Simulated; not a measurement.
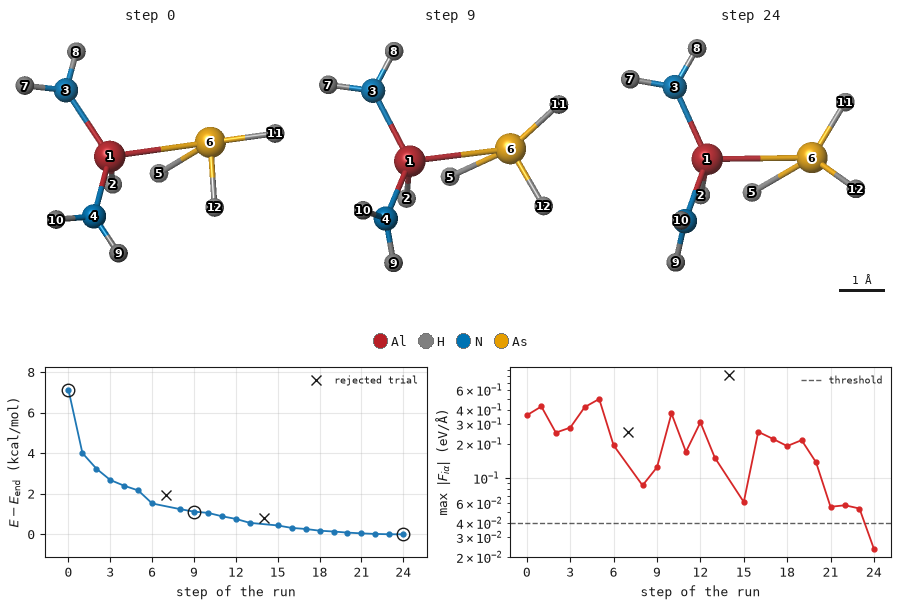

Frames of a constrained relaxation of AlAsN2H8, marked on the history of the run. The picture is a ball-and-stick view, seen at a tilt.

The reaction that was planned forms Al1–As6, H2–H5 and breaks Al1–H2, H5–As6 (atoms numbered from 1 in input order).

Level of theory: RKS PBE0-D4/def2-SVP. Set-up: held fixed: the distance between atoms 1 (Al) and 6 (As), the distance between atoms 2 (H) and 5 (H), the distance between atoms 1 (Al) and 2 (H), the distance between atoms 5 (H) and 6 (As), counting from 1; force threshold 0.04 eV/Å; at most 150 steps.

Q: What happens along the run?

A: The largest moves after the best rigid fit, 1.24 Å, are those of H9 and H12. By element the largest moves are H 1.24 Å, As 0.38 Å, N 0.30 Å, Al 0.11 Å. Near-neighbour distances that change, for instance: As6–H11 1.539 → 1.507 Å, Al1–N3 1.785 → 1.781 Å. Bond angles that change, for instance: H5–As6–H12 80.2° → 127.0°, Al1–As6–H12 81.8° → 119.4°, H5–As6–H11 147.2° → 124.6°. Among other motions, groups turn about Al1–N4 by about 65°, Al1–N3 by about 25°. The energy falls by 7.13 kcal/mol in 22 accepted moves (24 points after the start). Largest force component left free by the constraints: 0.36 eV/Å at the start, 0.024 eV/Å at the end. The line search rejected the trial steps at points 7, 14 of the run, counted from 0. From step 0 to 9: H11 moves most (0.75 Å), energy −6.01 kcal/mol. From step 9 to 24: H12 moves most (0.85 Å), energy −1.12 kcal/mol.

The PBE0-D4/def2-SVP run behind this (12 atoms in its input) took 1.8 min (wall time) on 8 threads of Intel Xeon at 2.5 GHz. Command: `dft run in.yaml --threads 8 --pin off --events-out ev --progress --plain --max-ram 19148MiB`. The host was shared with other jobs. The program was a development build.
